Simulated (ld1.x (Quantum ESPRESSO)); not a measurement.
Pseudopotential generation, with input and output: Hf

System: hafnium (Hf, Z = 72), core [Xe] 4f14, reference valence 5d2 6s1 6p0 (an ion of charge +1), valence charge 4.
Method: PAW potential, PW91, scalar-relativistic, made with ld1.x (Quantum ESPRESSO) 7.5.

## Input
```
 &input
   title='Hf', zed=72., rel=1, dft='PW91', iswitch=3,
   config='[Xe] 4f14 5d2 6s1 6p0',
   nld=3, rlderiv=3.50, eminld=-3.0, emaxld=5.0, deld=0.02
 /
 &inputp
   pseudotype=3, lpaw=.true., tm=.true., lloc=-1, rcloc=2.40,
   nlcc=.true., new_core_ps=.true., rcore=2.05,
   which_augfun='BESSEL', rmatch_augfun=1.95,
   file_pseudopw='Hf.UPF', file_wfcaegen='ae.wfc', file_wfcncgen='nc.wfc', file_beta='beta', file_chi='chi', file_wfcusgen='us.wfc'
 /
6
6S  1  0   1.00   0.00  2.70  3.20  0.0
6S  1  0   0.00   3.45  2.70  3.20  0.0
6P  2  1   0.00   0.00  2.45  2.70  0.0
6P  2  1   0.00   2.40  2.45  2.70  0.0
5D  3  2   2.00   0.00  1.95  2.50  0.0
5D  3  2   0.00   1.45  1.95  2.50  0.0
 &test
   configts(1)='5d2 6s1 6p0'
 /
```

## Input of the test run
```
 &input
   title='Hf', zed=72., rel=1, dft='PW91', iswitch=2,
   config='[Xe] 4f14 5d2 6s1 6p0'
 /
 &test
   file_pseudo='Hf.UPF', nconf=8,
   configts(1)='5d2 6s1 6p0',
   configts(2)='5d2 6s2 6p0',
   configts(3)='5d2 6s0 6p0',
   configts(4)='5d1 6s0 6p0',
   configts(5)='5d2 6s0 6p2',
   configts(6)='5d2 6s1 6p1',
   configts(7)='5d2 6s0 6p1',
   configts(8)='5d2.5 6s1.5 6p0'
 /
```

Run as:
```bash
ld1.x < Hf.in > Hf.out
```

## Output
```
     Program LD1 v.7.5
     --------------------------- All-electron run ----------------------------

     Hf
     scalar relativistic calculation

     atomic number is 72.00
     dft =PW91   lsd =0 sic =0 latt =0  beta=0.20 tr2=1.0E-14
     Exchange-correlation= PW91
                           (   1   4   2   2   0   0   0)
     mesh =1271 r(mesh) =  99.31870 a.u. xmin = -7.00 dx = 0.01250
     1 Ry =  13.60569312 eV, c = 137.03599908

     n l     nl                  e(Ry)          e(Ha)          e(eV)
     1 0     1S 1( 2.00)     -4799.5419     -2399.7710    -65301.0942
     2 0     2S 1( 2.00)      -821.2370      -410.6185    -11173.4990
     2 1     2P 1( 6.00)      -721.1356      -360.5678     -9811.5497
     3 0     3S 1( 2.00)      -187.5130       -93.7565     -2551.2441
     3 1     3P 1( 6.00)      -157.6135       -78.8068     -2144.4412
     4 0     4S 1( 2.00)       -38.1821       -19.0911      -519.4945
     4 1     4P 1( 6.00)       -28.3742       -14.1871      -386.0509
     3 2     3D 1(10.00)      -122.2353       -61.1177     -1663.0966
     5 0     5S 1( 2.00)        -5.4403        -2.7201       -74.0188
     5 1     5P 1( 6.00)        -3.1295        -1.5647       -42.5790
     4 2     4D 1(10.00)       -15.7038        -7.8519      -213.6609
     4 3     4F 1(14.00)        -1.7520        -0.8760       -23.8372
     5 2     5D 1( 2.00)        -0.6816        -0.3408        -9.2739
     6 0     6S 1( 1.00)        -0.8109        -0.4055       -11.0332
     6 1     6P 1( 0.00)        -0.4708        -0.2354        -6.4049

     final scf error:  7.4E-16 reached in  38 iterations

     Etot =  -30158.983472 Ry,  -15079.491736 Ha, -410333.874022 eV

     Ekin =   33049.273341 Ry,   16524.636671 Ha,  449658.271016 eV
     Encl =  -74367.518192 Ry,  -37183.759096 Ha,-1011821.630838 eV
     Eh   =   11777.230873 Ry,    5888.615437 Ha,  160237.389103 eV
     Exc  =    -617.969495 Ry,    -308.984747 Ha,   -8407.903303 eV

     normalization and overlap integrals

     s(1S/1S) =  1.000000  <r> =   0.0190  <r2> =    0.0005  r(max) =   0.0120
     s(2S/2S) =  1.000000  <r> =   0.0804  <r2> =    0.0076  r(max) =   0.0679
     s(2P/2P) =  1.000000  <r> =   0.0717  <r2> =    0.0063  r(max) =   0.0556
     s(3S/3S) =  1.000000  <r> =   0.2086  <r2> =    0.0498  r(max) =   0.1917
     s(3P/3P) =  1.000000  <r> =   0.2085  <r2> =    0.0504  r(max) =   0.1893
     s(4S/4S) =  1.000000  <r> =   0.4682  <r2> =    0.2475  r(max) =   0.4375
     s(4P/4P) =  1.000000  <r> =   0.4976  <r2> =    0.2818  r(max) =   0.4599
     s(3D/3D) =  1.000000  <r> =   0.1890  <r2> =    0.0419  r(max) =   0.1550
     s(5S/5S) =  1.000000  <r> =   1.1349  <r2> =    1.4497  r(max) =   1.0109
     s(5P/5P) =  1.000000  <r> =   1.3416  <r2> =    2.0471  r(max) =   1.1599
     s(4D/4D) =  1.000000  <r> =   0.5351  <r2> =    0.3323  r(max) =   0.4716
     s(4F/4F) =  1.000000  <r> =   0.6770  <r2> =    0.5945  r(max) =   0.4542
     s(5D/5D) =  1.000000  <r> =   2.2731  <r2> =    6.2339  r(max) =   1.6667
     s(6S/6S) =  1.000000  <r> =   3.1964  <r2> =   11.5303  r(max) =   2.7825
     s(6P/6P) =  1.000000  <r> =   4.2342  <r2> =   20.2802  r(max) =   3.6177

     ------------------------ End of All-electron run ------------------------

     --------------------- Generating PAW atomic setup --------------------

      Generating local potential from pseudized AE potential:
      Matching radius rcloc =   2.4000

      Local pseudo, rcloc= 2.395 Estimated cut-off energy=     4.14 Ry

      Computing core charge for nlcc:

       r > 2.06 : true rho core
      Core charge pseudized with two Bessel functions
      Integrated core pseudo-charge :  10.55
      Wfc-us  6S rcutus= 3.233  Estimated cut-off energy=     4.52 Ry
      Wfc-us  6S rcutus= 3.233  Estimated cut-off energy=     4.89 Ry
      Wfc-us  6P rcutus= 2.714  Estimated cut-off energy=     9.34 Ry
      Wfc-us  6P rcutus= 2.714  Estimated cut-off energy=    13.97 Ry
      Wfc-us  5D rcutus= 2.518  Estimated cut-off energy=    18.14 Ry
      Wfc-us  5D rcutus= 2.518  Estimated cut-off energy=    33.24 Ry

     Required augmentation: BESSEL   radius:    1.950000
     Suggested rho cutoff for augmentation:  25.82 Ry

     Estimated PAW energy = -620.453623 Ryd

     The PAW screened D coefficients
     1.47572     3.58621     0.00000     0.00000     0.00000     0.00000
     3.58621     9.01303     0.00000     0.00000     0.00000     0.00000
     0.00000     0.00000     0.07585     0.23224     0.00000     0.00000
     0.00000     0.00000     0.23224     0.60384     0.00000     0.00000
     0.00000     0.00000     0.00000     0.00000    -0.39620    -0.22485
     0.00000     0.00000     0.00000     0.00000    -0.22485    -1.31803

     The PAW descreened D coefficients (US)
     0.11617    -0.47492     0.00000     0.00000     0.00000     0.00000
    -0.47492    -3.56428     0.00000     0.00000     0.00000     0.00000
     0.00000     0.00000     0.27756     0.42696     0.00000     0.00000
     0.00000     0.00000     0.42696     0.67003     0.00000     0.00000
     0.00000     0.00000     0.00000     0.00000     0.40431    -0.49616
     0.00000     0.00000     0.00000     0.00000    -0.49616    -2.96420

     ------------------- End of pseudopotential generation -------------------

     --------------------------- All-electron run ----------------------------

     Hf
     scalar relativistic calculation

     atomic number is 72.00
     dft = SLA  PW   GGX  GGC   lsd =0 sic =0 latt =0  beta=0.20 tr2=1.0E-14
     Exchange-correlation=  SLA  PW   GGX  GGC
                           (   1   4   2   2   0   0   0)
     mesh =1271 r(mesh) =  99.31870 a.u. xmin = -7.00 dx = 0.01250
     1 Ry =  13.60569312 eV, c = 137.03599908

     n l     nl                  e(Ry)          e(Ha)          e(eV)
     1 0     1S 1( 2.00)     -4799.5419     -2399.7710    -65301.0942
     2 0     2S 1( 2.00)      -821.2370      -410.6185    -11173.4990
     2 1     2P 1( 6.00)      -721.1356      -360.5678     -9811.5497
     3 0     3S 1( 2.00)      -187.5130       -93.7565     -2551.2441
     3 1     3P 1( 6.00)      -157.6135       -78.8068     -2144.4412
     4 0     4S 1( 2.00)       -38.1821       -19.0911      -519.4945
     4 1     4P 1( 6.00)       -28.3742       -14.1871      -386.0509
     3 2     3D 1(10.00)      -122.2353       -61.1177     -1663.0966
     5 0     5S 1( 2.00)        -5.4403        -2.7201       -74.0188
     5 1     5P 1( 6.00)        -3.1295        -1.5647       -42.5790
     4 2     4D 1(10.00)       -15.7038        -7.8519      -213.6609
     4 3     4F 1(14.00)        -1.7520        -0.8760       -23.8372
     5 2     5D 1( 2.00)        -0.6816        -0.3408        -9.2739
     6 0     6S 1( 1.00)        -0.8109        -0.4055       -11.0332
     6 1     6P 1( 0.00)        -0.4708        -0.2354        -6.4049

     final scf error:  7.4E-16 reached in  38 iterations

     Etot =  -30158.983472 Ry,  -15079.491736 Ha, -410333.874022 eV

     Ekin =   33049.273341 Ry,   16524.636671 Ha,  449658.271016 eV
     Encl =  -74367.518192 Ry,  -37183.759096 Ha,-1011821.630838 eV
     Eh   =   11777.230873 Ry,    5888.615437 Ha,  160237.389103 eV
     Exc  =    -617.969495 Ry,    -308.984747 Ha,   -8407.903303 eV

     normalization and overlap integrals

     s(1S/1S) =  1.000000  <r> =   0.0190  <r2> =    0.0005  r(max) =   0.0120
     s(2S/2S) =  1.000000  <r> =   0.0804  <r2> =    0.0076  r(max) =   0.0679
     s(2P/2P) =  1.000000  <r> =   0.0717  <r2> =    0.0063  r(max) =   0.0556
     s(3S/3S) =  1.000000  <r> =   0.2086  <r2> =    0.0498  r(max) =   0.1917
     s(3P/3P) =  1.000000  <r> =   0.2085  <r2> =    0.0504  r(max) =   0.1893
     s(4S/4S) =  1.000000  <r> =   0.4682  <r2> =    0.2475  r(max) =   0.4375
     s(4P/4P) =  1.000000  <r> =   0.4976  <r2> =    0.2818  r(max) =   0.4599
     s(3D/3D) =  1.000000  <r> =   0.1890  <r2> =    0.0419  r(max) =   0.1550
     s(5S/5S) =  1.000000  <r> =   1.1349  <r2> =    1.4497  r(max) =   1.0109
     s(5P/5P) =  1.000000  <r> =   1.3416  <r2> =    2.0471  r(max) =   1.1599
     s(4D/4D) =  1.000000  <r> =   0.5351  <r2> =    0.3323  r(max) =   0.4716
     s(4F/4F) =  1.000000  <r> =   0.6770  <r2> =    0.5945  r(max) =   0.4542
     s(5D/5D) =  1.000000  <r> =   2.2731  <r2> =    6.2339  r(max) =   1.6667
     s(6S/6S) =  1.000000  <r> =   3.1964  <r2> =   11.5303  r(max) =   2.7825
     s(6P/6P) =  1.000000  <r> =   4.2342  <r2> =   20.2802  r(max) =   3.6177

     ------------------------ End of All-electron run ------------------------

     Computing logarithmic derivative in   3.50645

       Warning: n=2, l=1 expected 0 nodes, found 1
       Setting wfc to zero for this iteration
       (This warning will only be printed once per wavefunction)

       Zero norm: self consistency problem; state:  3 (l=  1, j=0.0)
     Computing logarithmic derivative in   3.50645
     Computing the partial wave expansion
     R is outside the sphere for l=    0 j= 0.00
     R is outside the sphere for l=    0 j= 0.00
     R is outside the sphere for l=    1 j= 0.00
     R is outside the sphere for l=    1 j= 0.00
     R is outside the sphere for l=    2 j= 0.00
     R is outside the sphere for l=    2 j= 0.00

     ---------------------- Testing the pseudopotential ----------------------

     Hf
     scalar relativistic calculation

     atomic number is 72.00   valence charge is  4.00
     dft = SLA  PW   GGX  GGC   lsd =0 sic =0 latt =0  beta=0.20 tr2=1.0E-14
     mesh =1271 r(mesh) =  99.31870 xmin = -7.00 dx = 0.01250

     n l     nl             e AE (Ry)        e PS (Ry)    De AE-PS (Ry)
     3 2     5D   1( 2.00)       -0.68162       -0.68162        0.00000
     1 0     6S   1( 1.00)       -0.81093       -0.81093        0.00000
     2 1     6P   1( 0.00)       -0.47075       -0.47075        0.00000

     eps = 9.4E-15  iter =  4

     Etot =  -30158.983472 Ry,  -15079.491736 Ha, -410333.874022 eV
     Etotps =  -620.453625 Ry,    -310.226813 Ha,   -8441.701622 eV

     Ekin =      17.942972 Ry,       8.971486 Ha,     244.126575 eV
     Encl =     -23.590746 Ry,     -11.795373 Ha,    -320.968448 eV
     Ehrt =       3.163641 Ry,       1.581820 Ha,      43.043528 eV
     Ecxc =    -617.969493 Ry,    -308.984746 Ha,   -8407.903277 eV
     (Ecc =     -13.456793 Ry,      -6.728396 Ha,    -183.088996 eV)

     ---------------------- End of pseudopotential test ----------------------
```

## Output of the test run (extracts)
```
     ---------------------- Testing the pseudopotential ----------------------

     Hf
     scalar relativistic calculation

     atomic number is 72.00   valence charge is  4.00
     dft =SLA  PW   GGX  GGC   lsd =0 sic =0 latt =0  beta=0.20 tr2=1.0E-14
     mesh =1271 r(mesh) =  99.31870 xmin = -7.00 dx = 0.01250

     n l     nl             e AE (Ry)        e PS (Ry)    De AE-PS (Ry)
     3 2     5D   1( 2.00)       -0.68162       -0.68162        0.00000
     1 0     6S   1( 1.00)       -0.81093       -0.81093        0.00000
     2 1     6P   1( 0.00)       -0.47075       -0.47075        0.00000

     eps = 6.9E-15  iter =  4

     Etot =  -30158.983472 Ry,  -15079.491736 Ha, -410333.874022 eV
     Etotps =  -620.453626 Ry,    -310.226813 Ha,   -8441.701627 eV

     Ekin =      17.942974 Ry,       8.971487 Ha,     244.126592 eV
     Encl =     -23.590747 Ry,     -11.795374 Ha,    -320.968469 eV
     Ehrt =       3.163641 Ry,       1.581821 Ha,      43.043530 eV
     Ecxc =    -617.969493 Ry,    -308.984746 Ha,   -8407.903279 eV
     (Ecc =     -13.456793 Ry,      -6.728396 Ha,    -183.088996 eV)

     ---------------------- End of pseudopotential test ----------------------
```

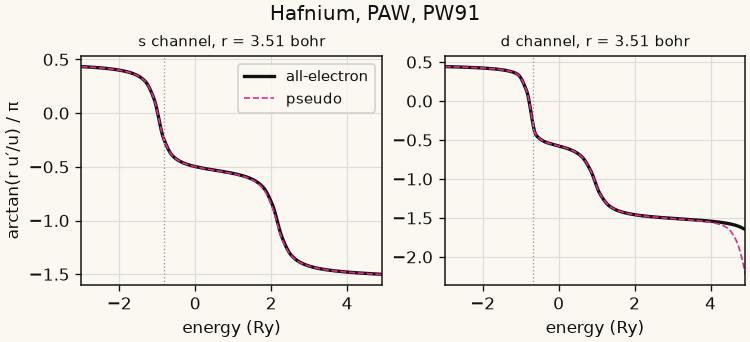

*Unwrapped phase arctan(r u′/u) in units of π against energy, all-electron (solid) and pseudo (dashed); the pseudo phase is matched to the all-electron one at the reference energy. Here u = r R(r). The dotted line marks the reference energy of the channel. Not drawn: p: not judged, the stored energies step over a narrow level.*

- Poles, where the radial function vanishes at the test radius: s: all-electron at 0.0 and 4.9 Ry, pseudo at 0.0 and 4.8 Ry; d: all-electron at -0.5 and 2.8 Ry, pseudo at -0.5 and 2.8 Ry.
- Range over which the phases agree within 0.05 rad: s: up to about 1.9 Ry; d: up to about 4.0 Ry. The potential isn't sound: its ghost test gives ghost states below the valence levels: s at -222.3 eV, p at -9.7 eV.

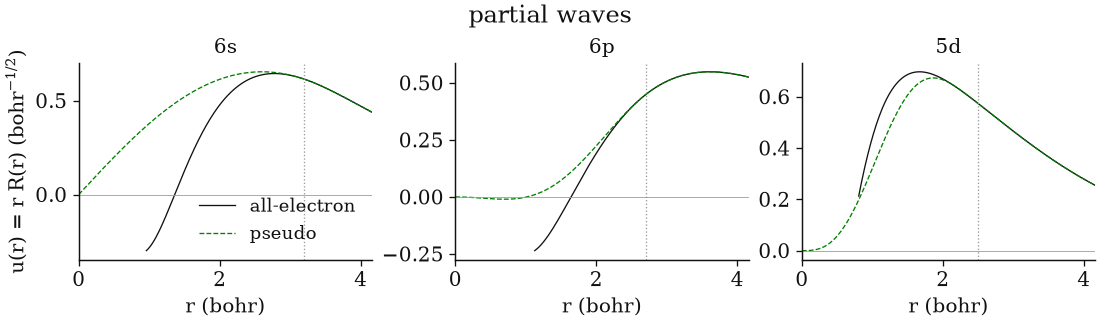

*All-electron valence functions (solid) with their pseudo partners (dashed). Dotted lines mark the matching radii. The innermost oscillations of some all-electron curves aren't drawn.*

Pseudo-waves: 6s has no node; 6p has a shallow node near 1.0 bohr; 5d has no node.

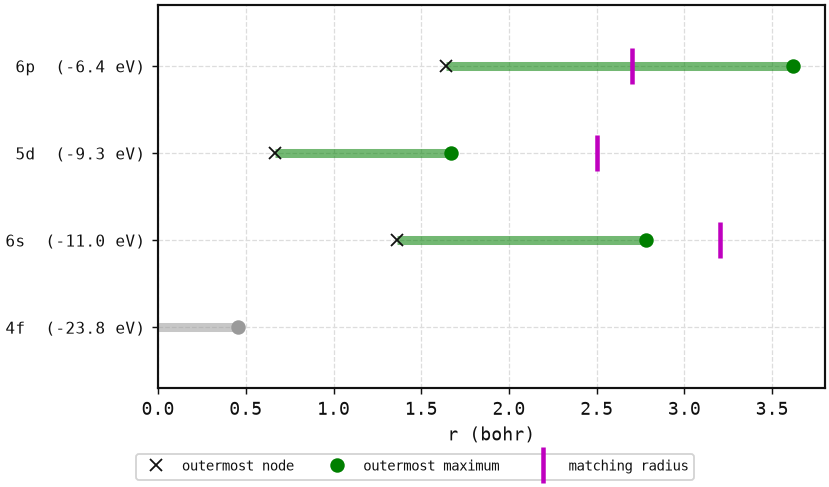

*Outer shells of the all-electron reference atom: each bar runs from the outermost node (or the nucleus) to the outermost maximum of u(r); the tick is the radius chosen for the pseudo-wave. Shells without a tick have no pseudo-wave of their own. Levels, nodes and maxima are from ld1.x, scalar-relativistic.*

- Radii against the shells: 6s: 3.20 bohr, outside the maximum; 5d: 2.50 bohr, outside the maximum; 6p: 2.70 bohr, between node and maximum.

## Key numbers

- outcome: generated, with a ghost state; ld1.x warns of wrong node counts
- cutoffs needed: 12 Ry and 18 Ry (the cutoffs, on a coarse ladder, from which the occupation-weighted sum of valence levels, in a spherical-Bessel basis at the reference potential, stays within 10 and 1 mRy of its value at 400 Ry); ghost states and empty shells don't enter this sum
- ghost test: ghost states below the valence levels: s at -222.3 eV, p at -9.7 eV (spherical-Bessel basis up to 400 Ry, 20 bohr box)
- configuration tests: test run stopped at test 1 of 7 (negative rho)
- lowest eigenvalue of the overlap operator S in a Bessel basis (separate test): 0.0052 (s channel)
- range over which the phases arctan(r u′/u) at the test radius agree within 0.05 rad (a looser test near the poles than one of phase shifts): s: up to about 1.9 Ry; d: up to about 4.0 Ry; p: not judged, the stored energies step over a narrow level
- hardware: 1 CPU thread, shared host
- wall time: 1.4 s

## Notes

The potential has a bound ghost state, so it can't be used as it stands. ld1.x warns that it found 1 node in place of 0 for 6p. It picks states by counting nodes, so it can end on another state than the one meant. The reference test prints no difference at all for 6p, which can mean that ld1.x kept the all-electron value without solving for the state; the Bessel test puts 6p at −0.4708 Ry against −0.4708 Ry. The overlap operator is close to singular, which makes the set fragile in plane-wave runs.
